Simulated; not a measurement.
**RbCu2Au: what a guessed cell relaxes into**

Where does this trial cell of RbCu2Au go when cell and atoms are let free?

Computed with an electronic-structure code (DFT PBE, scalar-relativistic, plane waves, PAW, unless a step's input says otherwise).

**1. The starting structure**

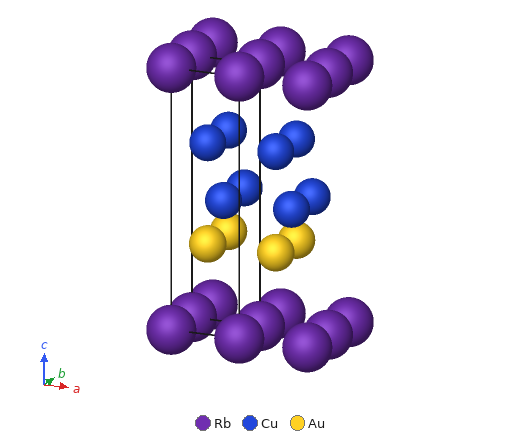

The starting structure, seen slightly off an axis (rubidium purple, copper blue, gold amber). 2×2×1 cells are drawn. Atoms on the faces are drawn again on the opposite ones.

Structure file:

```cif
data_structure
_symmetry_space_group_name_H-M 'P 1'
_symmetry_Int_Tables_number 1
_cell_length_a 3.7449
_cell_length_b 3.7449
_cell_length_c 10.6700
_cell_angle_alpha 90.000
_cell_angle_beta 90.000
_cell_angle_gamma 120.000
_cell_volume 129.59
loop_
_atom_site_label
_atom_site_type_symbol
_atom_site_fract_x
_atom_site_fract_y
_atom_site_fract_z
_atom_site_occupancy
Rb1 Rb 0.00000 0.00000 0.00000 1
Cu1 Cu 0.66667 0.33333 0.50000 1
Cu2 Cu 0.33333 0.66667 0.69304 1
Au1 Au 0.33333 0.66667 0.30696 1
```

Recipe of the guess: close-packed layers stacked ABCB|A (P3m1, No. 156). Its size is a rough estimate.

**2. The guess as it stands, on a coarse mesh**

input.yaml

```yaml
crystal:
  lattice:
    - [3.74492953, 0.0, 0.0]
    - [-1.87246477, 3.24320411, 0.0]
    - [0.0, 0.0, 10.67003885]
  atoms:
    - { symbol: Rb, position: [0.0, 0.0, 0.0] }
    - { symbol: Cu, position: [0.66666667, 0.33333333, 0.5] }
    - { symbol: Cu, position: [0.33333333, 0.66666667, 0.6930369] }
    - { symbol: Au, position: [0.33333333, 0.66666667, 0.3069631] }
basis:
  ecutwfc: 420
kpoints:
  mp_grid: { grid: [6, 6, 2] }
hamiltonian:
  xc: pbe
scf:
  occupations: { method: gaussian, width: 0.1 }
  lower_state_search: "off"
output:
  forces: true
  stress: true
  eigenvalues: true
```

Launch:

```
dft run input.yaml --threads 1 --pin off --max-ram 2560MiB --backend cpu --events-out ev --progress --plain --runs-dir out
```

The program printed, shortened:

```text
[...]
SCF converged after 10 iterations
Free energy (F): -29663.457213 eV
[...]
E sigma→0 (E₀):  -29663.445466 eV
Entropy (-TS):   -0.023492 eV (-5.873 meV/atom)
Fermi energy:    6.148639 eV
[...]
--- Forces (eV/Å), atoms counted from 1 ---
  atom   1  Rb    -0.00000000     0.00000000     0.18346748
  atom   2  Cu     0.00000000    -0.00000000    -0.12377027
  atom   3  Cu    -0.00000000     0.00000000    -0.78619282
  atom   4  Au     0.00000000     0.00000000     0.72621781
[...]
--- Stress (GPa, compression-positive) ---
       -4.216786      -0.000000      -0.000000
       -0.000000      -4.216786      -0.000000
       -0.000000      -0.000000     -10.726502
  P = ⅓ Tr σ = -6.3867 GPa (-63.867 kbar)
--- Band table (eV; the first three rows and the last of 14) ---
[...]
```

Run time: 7.6 s. Hardware: 1 thread of Arm Neoverse V1, shared host; peak memory 0.43 GiB.

Read-out: pressure -6.4 GPa, largest force 0.79 eV/Å, gap on this mesh none (metal). A cheap, loose relaxation comes first.

(Continued in part 2 of 3.)
